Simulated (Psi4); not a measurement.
# C2H3IO (SMILES CC(=O)I) at wB97X/def2-SVP (core potential)

Aim: the vertical ionisation energy of C2H3IO at wB97X/def2-SVP (core potential), from 2 runs. 

The calculation is run with Psi4 1.11.

4 further runs of the same task are left out: 1 that didn't finish, 3 set aside as unsound or not needed.

### 1 Starting point

The species is C2H3IO (7 atoms), meant as a singlet with charge 0. SMILES: `CC(=O)I`. The shape is that of a PBE0-D4/def2-TZVP optimisation.

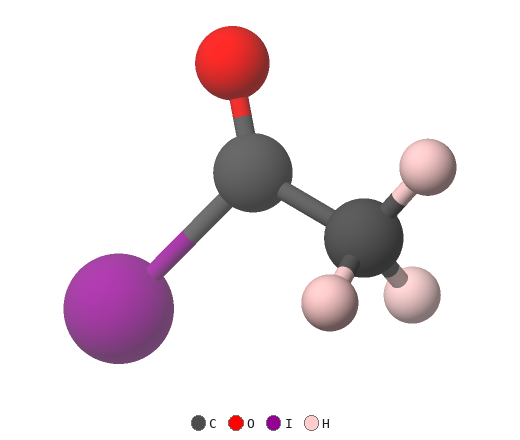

Viewed from a chosen angle; carbon dark grey, oxygen red, iodine purple, hydrogen pink.

### 2 Energy and forces at wB97X/def2-SVP (core potential)

c2h3io.json

```json
{
  "schema_name": "qcschema_input",
  "schema_version": 1,
  "molecule": {
    "schema_name": "qcschema_molecule",
    "schema_version": 2,
    "symbols": ["C", "C", "O", "I", "H", "H", "H"],
    "geometry": [0.52415334, 1.22550629, 0.31424256, -0.05446191, -1.51735559, 0.01889726, 1.0646717, -3.24768332, 0.84703194, -3.45560988, -2.14185338, -2.28503793, 2.21373857, 1.4482861, 1.47256908, 0.79788016, 2.06352424, -1.5497455, -1.09035308, 2.16961346, 1.18204259],
    "molecular_charge": 0,
    "molecular_multiplicity": 1,
    "fix_symmetry": "c1"
  },
  "driver": "gradient",
  "model": {
    "method": "wb97x",
    "basis": "def2-SVP"
  },
  "keywords": {
    "reference": "rks",
    "puream": true,
    "e_convergence": 1e-09,
    "d_convergence": 1e-08,
    "scf_type": "pk",
    "dft_radial_points": 99,
    "dft_spherical_points": 590,
    "scf_properties": ["WIBERG_LOWDIN_INDICES", "DIPOLE", "MULLIKEN_CHARGES"]
  }
}
```

On the command line:

```console
psi4 --qcschema c2h3io.json -n 1 --memory 2200MB
```

stdout:

```text
[...]
    !!!  WARNING: ECP capability is in beta. Please check occupations closely.  !!!
[...]
  Running in c1 symmetry.
[...]
  Nuclear repulsion =  172.521789890691878
[...]
  Multiplicity = 1
[...]
  Nalpha       = 24
  Nbeta        = 24
[...]
    Number of basis functions: 83
[...]
   @RKS iter   1:  -450.64061894144220   -3.47112e+00   7.19438e-03 ADIIS/DIIS
[...]
   @RKS iter  13:  -450.83216335565714   -1.08571e-11   8.40846e-09 DIIS
[...]
  @RKS Final Energy:  -450.83216335565714
   => Energetics <=
    Nuclear Repulsion Energy =            172.5217898906918776
    One-Electron Energy =               -1068.2362750797078661
    Two-Electron Energy =                 474.8007557511765526
    DFT Exchange-Correlation Energy =     -29.9184339178177439
    Empirical Dispersion Energy =           0.0000000000000000
    VV10 Nonlocal Energy =                  0.0000000000000000
    Total Energy =                       -450.8321633556571442
[...]
 Multipole Moments:
 ------------------------------------------------------------------------------------
     Multipole            Electronic (a.u.)      Nuclear  (a.u.)        Total (a.u.)
 ------------------------------------------------------------------------------------
 L = 1.  Multiply by 2.5417464519 to convert [e a0] to [Debye]
 Dipole X            :        -43.5457841           43.7940680            0.2482840
 Dipole Y            :        -14.1939290           15.2296696            1.0357406
 Dipole Z            :        -29.2659422           29.3973935            0.1314513
 Magnitude           :                                                    1.0731649
[...]
  Mulliken Charges: (a.u.)
   Center  Symbol    Alpha    Beta     Spin     Total
       1     C     2.99625  2.99625  0.00000  0.00751
       2     C     3.03137  3.03137  0.00000 -0.06274
       3     O     4.05211  4.05211  0.00000 -0.10421
       4     I    12.53706 12.53706  0.00000 -0.07411
       5     H     0.46423  0.46423  0.00000  0.07153
       6     H     0.45944  0.45944  0.00000  0.08113
       7     H     0.45955  0.45955  0.00000  0.08090
   Total alpha = 24.00000, Total beta = 24.00000, Total charge =  0.00000
  Wiberg Bond Indices using Orthogonal Lowdin Orbitals:
[...]
  -Total Gradient:
     Atom            X                  Y                   Z
    ------   -----------------  -----------------  -----------------
       1       -0.000053180492     0.000657032840    -0.000054922411
       2        0.004007253379    -0.000787681665     0.002759030239
       3       -0.003247905676     0.004841451880    -0.002404274485
       4        0.001574395602     0.001092877077     0.001048919578
       5       -0.004552062173    -0.000412946232    -0.003120361684
       6       -0.001137969986    -0.002470994930     0.004935895017
       7        0.004111660947    -0.002768013762    -0.002688586350
[...]
```

The result, in JSON:

```text
{
 "driver": "gradient",
 "model": {
  "method": "wb97x",
  "basis": "def2-SVP"
 },
 "success": true,
 "return_result": [-5.318049208923904e-05, 0.0006570328401687142, -5.4922411056481605e-05, 0.00400725337889507, -0.0007876816648537954, 0.0027590302386455434, -0.003247905675692331, 0.0048414518802888384, -0.002404274485449942, 0.001574395601544834, 0.0010928770769939242, 0.001048919577778036, -0.004552062172603288, -0.00041294623199449737, -0.0031203616835203257, -0.0011379699858452934, -0.0024709949304187323, 0.004935895016665498, 0.004111660946965856, -0.002768013761606694, -0.0026885863501105306],
 "properties": {
  "calcinfo_nbasis": 83,
  "calcinfo_nmo": 83,
  "calcinfo_nalpha": 24,
  "calcinfo_nbeta": 24,
  "calcinfo_natom": 7,
  "nuclear_repulsion_energy": 172.52178989069188,
  "return_energy": -450.83216335565714,
  "return_gradient": [-5.318049208923904e-05, 0.0006570328401687142, -5.4922411056481605e-05, 0.00400725337889507, -0.0007876816648537954, 0.0027590302386455434, -0.003247905675692331, 0.0048414518802888384, -0.002404274485449942, 0.001574395601544834, 0.0010928770769939242, 0.001048919577778036, -0.004552062172603288, -0.00041294623199449737, -0.0031203616835203257, -0.0011379699858452934, -0.0024709949304187323, 0.004935895016665498, 0.004111660946965856, -0.002768013761606694, -0.0026885863501105306],
  "scf_one_electron_energy": -1068.2362750797079,
  "scf_two_electron_energy": 474.80075575117655,
  "scf_xc_energy": -29.918433917817744,
  "scf_dipole_moment": [0.24828398203597857, 1.0357406003974816, 0.13145134531110259],
  "scf_total_energy": -450.83216335565714,
  "scf_total_gradient": [-5.318049208923904e-05, 0.0006570328401687142, -5.4922411056481605e-05, 0.00400725337889507, -0.0007876816648537954, 0.0027590302386455434, -0.003247905675692331, 0.0048414518802888384, -0.002404274485449942, 0.001574395601544834, 0.0010928770769939242, 0.001048919577778036, -0.004552062172603288, -0.00041294623199449737, -0.0031203616835203257, -0.0011379699858452934, -0.0024709949304187323, 0.004935895016665498, 0.004111660946965856, -0.002768013761606694, -0.0026885863501105306],
  "scf_iterations": 13
 }
}
```

Run time: 27 s. Hardware: 1 thread of AMD EPYC 7R43 (Zen 3), shared host; peak memory 1.1 GiB.

### 3 The doublet cation

run.py

```python
import psi4

psi4.set_memory('2200 MB')
psi4.set_num_threads(1)
psi4.set_output_file('run.log', False)

molecule = psi4.geometry("""
1 2
C      0.277370     0.648510     0.166290
C     -0.028820    -0.802950     0.010000
O      0.563400    -1.718600     0.448230
I     -1.828630    -1.133420    -1.209190
H      1.171460     0.766400     0.779250
H      0.422220     1.091970    -0.820090
H     -0.576990     1.148110     0.625510
symmetry c1
no_reorient
no_com
""")

psi4.set_options({
    'basis': 'def2-SVP',
    'reference': 'uks',
    'puream': True,
    'e_convergence': 1e-09,
    'd_convergence': 1e-08,
    'scf_type': 'pk',
    'dft_radial_points': 99,
    'dft_spherical_points': 590,
    'maxiter': 100,
})

energy_value, wavefunction = psi4.gradient("wb97x", molecule=molecule, return_wfn=True)
print('gradient / Eh bohr^-1')
print(energy_value.np.round(6))
print(f'energy = {wavefunction.energy():.10f} Eh')
```

On the command line:

```console
python run.py
```

run.log (excerpt; [...] marks lines left out):

```text
[...]
    !!!  WARNING: ECP capability is in beta. Please check occupations closely.  !!!
[...]
  Running in c1 symmetry.
[...]
  Nuclear repulsion =  172.521789795814840
[...]
  Multiplicity = 2
[...]
  Nalpha       = 24
  Nbeta        = 23
[...]
    Number of basis functions: 83
[...]
   @UKS iter   1:  -450.34102493780125   -3.14836e+00   6.20616e-03 DIIS/ADIIS
[...]
   @UKS iter  26:  -450.47091626862306   -5.10454e-11   8.41372e-09 DIIS
[...]
   @S^2 Observed:                7.523892132E-01
[...]
  @UKS Final Energy:  -450.47091626862306
   => Energetics <=
    Nuclear Repulsion Energy =            172.5217897958148399
    One-Electron Energy =               -1056.0947468857009426
    Two-Electron Energy =                 462.8717648046678050
    DFT Exchange-Correlation Energy =     -29.7697239834047416
    Empirical Dispersion Energy =           0.0000000000000000
    VV10 Nonlocal Energy =                  0.0000000000000000
    Total Energy =                       -450.4709162686230570
[...]
 Multipole Moments:
 ------------------------------------------------------------------------------------
     Multipole            Electronic (a.u.)      Nuclear  (a.u.)        Total (a.u.)
 ------------------------------------------------------------------------------------
 L = 1.  Multiply by 2.5417464519 to convert [e a0] to [Debye]
 Dipole X            :         71.0319602          -73.1334593           -2.1014991
 Dipole Y            :         74.8571736          -75.5974732           -0.7402996
 Dipole Z            :         45.8352976          -47.2459877           -1.4106901
 Magnitude           :                                                    2.6371174
[...]
  -Total Gradient:
     Atom            X                  Y                   Z
    ------   -----------------  -----------------  -----------------
       1        0.010421688798     0.003726710891     0.007044482146
       2       -0.055982086178    -0.002082331471    -0.038237116089
       3        0.028394505614    -0.007198703832     0.019686676140
       4        0.020267759328     0.010916174840     0.013473040417
       5       -0.004469468210     0.001297026943    -0.003150069425
       6       -0.003163594514    -0.003059436159     0.006742790220
       7        0.005073587973    -0.003546372628    -0.005189620580
[...]
```

The script printed:

```text
gradient / Eh bohr^-1
[[ 0.010422  0.003727  0.007044]
 [-0.055982 -0.002082 -0.038237]
 [ 0.028395 -0.007199  0.019687]
 [ 0.020268  0.010916  0.013473]
 [-0.004469  0.001297 -0.00315 ]
 [-0.003164 -0.003059  0.006743]
 [ 0.005074 -0.003546 -0.00519 ]]
energy = -450.4709162686 Eh
```

Wall time 58 s (1 thread of AMD EPYC 7R43 (Zen 3), shared host); peak memory 1.1 GiB.

### 4 What came out

At wB97X/def2-SVP (core potential):

```
                                          quantity          value
                      singlet C2H3IO: total energy  -450.83216 Eh
                     singlet C2H3IO: dipole moment         2.73 D
                       singlet C2H3IO: HOMO energy       -9.68 eV
                       singlet C2H3IO: LUMO energy        1.26 eV
                     singlet C2H3IO: HOMO–LUMO gap       10.94 eV
          singlet C2H3IO: largest force on an atom     0.324 eV/Å
                      doublet cation: total energy  -450.47092 Eh
doublet cation: HOMO energy (highest over α and β)      -16.35 eV
 doublet cation: LUMO energy (lowest over α and β)      -10.17 eV
                              doublet cation: ⟨S²⟩          0.752
          doublet cation: largest force on an atom     3.488 eV/Å
vertical ionisation energy (to the doublet cation)       9.830 eV
```

What this shows: The vertical ionisation energy comes to 9.83 eV (948 kJ/mol). The largest force (singlet C2H3IO) is 0.32 eV/Å: the shape isn't a stationary point for this species at this level. The negative HOMO energy of the first species, 9.68 eV, lies 0.15 eV below that difference.
